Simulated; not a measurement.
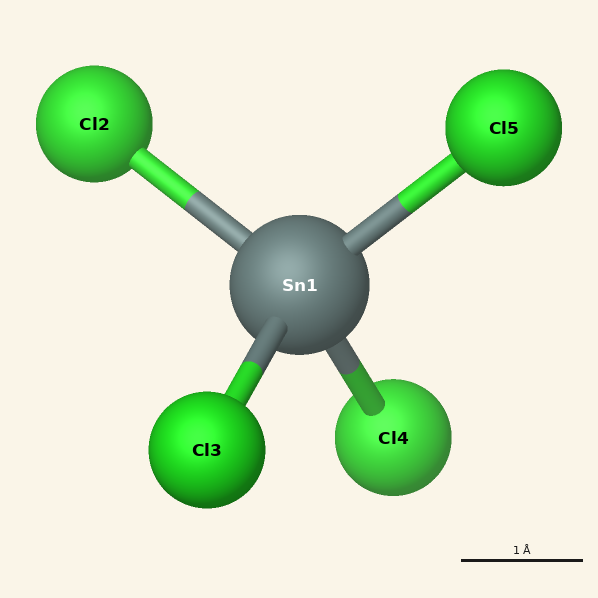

The atoms are numbered. The computed structure is the end point of a PBE0-D4/def2-TZVP optimisation.

Question: How are the neighbours of atom 1 arranged?

Answer: Sn1 has 4 neighbours (Cl2 at 2.29, Cl3 at 2.29, Cl4 at 2.29, Cl5 at 2.29 Å); the arrangement is tetrahedral.

Cost: the PBE0-D4/def2-TZVP relaxation behind this (5 atoms in its input) took 21 s of wall time on 8 threads of Intel Xeon at 2.5 GHz. The host was shared, so the time is rough. The program was a development build.
